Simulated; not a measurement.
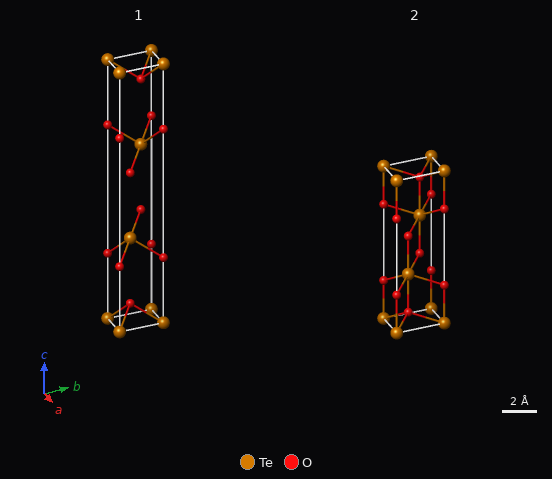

Two geometries of a crystal of TeO2 (built on the CdCl2 type), drawn at one scale. One is the start of a relaxation, the other its converged end. The picture is a ball-and-stick view of the conventional cell (3 times the calculation's cell), seen slightly off an axis. Lengths and directions refer to the drawn axes.

Theory: DFT PBEsol, scalar-relativistic, plane waves, PAW. Settings: plane-wave cutoff 420 eV; k-point mesh 10 × 10 × 10; occupations gaussian; smearing width 0.05 eV; no spin polarisation; cell and atoms relaxed; force threshold 0.01 eV/Å; at most 60 steps.

Q: Which of the two is the end point?

A: Structure 2 is the relaxed one. The energy falls by 388 meV per atom in 14 accepted moves (17 points after the start). The largest force component goes from 2 to 0.0018 eV/Å. The pressure goes from −14.32 to 0.05 GPa. The line search rejected the trial step at point 12 of the run. The SCF was repeated twice at an unchanged geometry on a basis and grid sized afresh for the cell, which shifted the energy by 6.8 meV per atom at most. The largest moves relative to the cell, 0.019 Å, are those of O atoms. Te stays in place. The drawn cell changes as follows: a = b 3.459 → 3.762 Å (+8.8 %), c 15.688 → 9.229 Å (−41.2 %); the volume changes by −30.4 %. Near-neighbour distances that change, for instance: O–Te 3.953 → 2.306 Å, Te–Te 3.459 → 3.762 Å, O–Te 2.370 → 2.305 Å. New bonds form: O–Te (3.95 → 2.31 Å). Among the angles between lasting bonds that change: Te–O–Te 93.7° → 109.4°, O–Te–O 93.7° → 109.4°, O–Te–O 86.3° → 70.6°. The space group (tolerance 0.01 Å) goes from R-3m (No. 166) to Fm-3m (No. 225).

The PBEsol cell relaxation behind this (3 atoms in its input) needed 45 s (wall time) on 4 threads (processor not recorded). The program was a development build.
